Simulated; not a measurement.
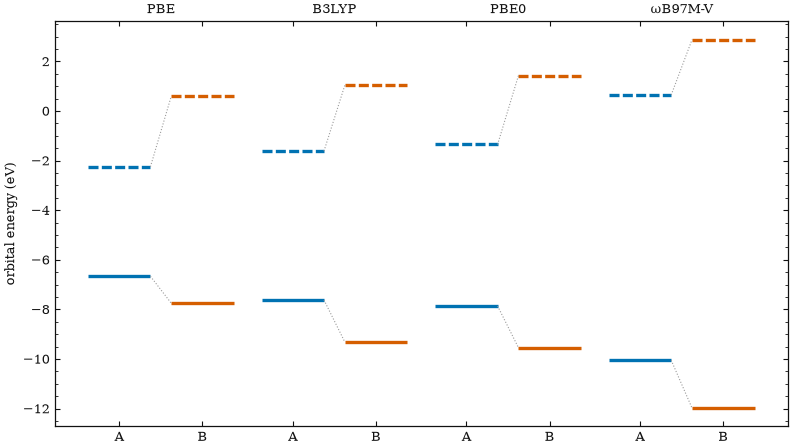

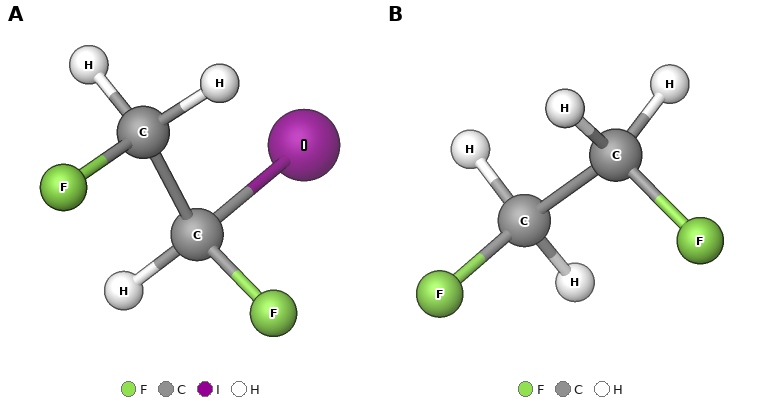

One change: A, C₂H₃F₂I (SMILES FC[C@H](F)I), becomes B, C₂H₄F₂ (SMILES FCCF). I on C is replaced by H. HOMO (solid) and LUMO (dashed) computed in def2-TZVPP at PBE0-D4/def2-TZVP geometries, both minima by their frequencies, gas phase. Empty levels above zero depend strongly on the basis.

**What does the change do to HOMO and LUMO?**

PBE: the HOMO falls by 1.09 eV, the LUMO rises by 2.85 eV, and the separation goes from 4.41 to 8.35 eV. B3LYP: the HOMO falls by 1.69 eV, the LUMO rises by 2.65 eV, and the separation goes from 6.01 to 10.36 eV. PBE0: the HOMO falls by 1.68 eV, the LUMO rises by 2.78 eV, and the separation goes from 6.51 to 10.97 eV. ωB97M-V: the HOMO falls by 1.93 eV, the LUMO rises by 2.23 eV, and the separation goes from 10.70 to 14.86 eV.

**Do the functionals agree on the effect?**

They agree on the direction for both levels; the HOMO shift lies between −1.93 and −1.09 eV and the LUMO shift between 2.23 and 2.85 eV, while the separations themselves differ by up to 6.5 eV between functionals.

Note: core potentials past krypton; spin-orbit coupling is left out, and with I it can shift these values; one conformer of each flexible molecule.
